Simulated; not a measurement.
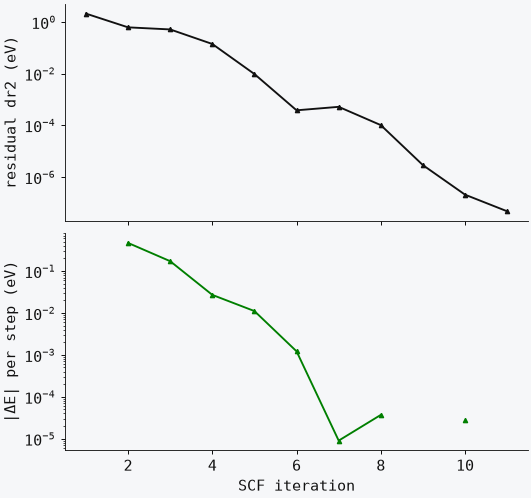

The plot shows the SCF iterations of a calculation: density residual dr2, step-to-step change of the Harris–Foulkes energy. Energy differences below 3 × 10⁻⁶ eV aren't drawn. The starting density is a sum of atomic densities corrected by a trained network.

Si2Ge (6 atoms in the cell), run with an electronic-structure code.

```
crystal:
  lattice:
    - [4.8453558474, 0.0, 0.0]
    - [-2.4226779237, 4.1962012542, 0.0]
    - [0.0, 0.0, 4.8174134403]
  atoms:
    - { symbol: Si, position: [0.3194638172, 0.3194638172, 0.0] }
    - { symbol: Si, position: [0.0, 0.6805361828, 0.0] }
    - { symbol: Si, position: [0.6805361828, 0.0, 0.0] }
    - { symbol: Si, position: [0.0, 0.0, 0.5] }
    - { symbol: Ge, position: [0.6666666667, 0.3333333333, 0.5] }
    - { symbol: Ge, position: [0.3333333333, 0.6666666667, 0.5] }
basis:
  ecutwfc: 420
kpoints:
  mp_grid: { grid: [1, 1, 1] }
hamiltonian:
  xc: pbe
scf:
  occupations: { method: gaussian, width: 0.1 }
  max_iter: 100
output:
  forces: true
  eigenvalues: true
  stress: true
```

Command:
```bash
dft run input.yaml --threads 1 --pin off --max-ram 2560MiB --backend cpu --events-out ev --progress --plain --runs-dir out
```

Was self-consistency reached?

Answer. Converged, in 11 iterations. The residual falls almost steadily, with no more than small rises or pauses. From the first spectrum the program read the system as an insulator and chose the Resta preconditioner.

Read the residual at the first and at the last step drawn.

Answer. It starts near 2 and ends near 5 × 10⁻⁸ eV.

Is anything amiss with this input?

Answer. The input holds a fault (one k-point for a small cell). The SCF closed all the same, which doesn't make the results meaningful for the real system.

Run time: the run behind this (6 atoms in its input) took 0.72 s (wall time) on one thread of Arm Neoverse V2, with a peak memory of 0.28 GiB. The host was shared, and the program was a development build.
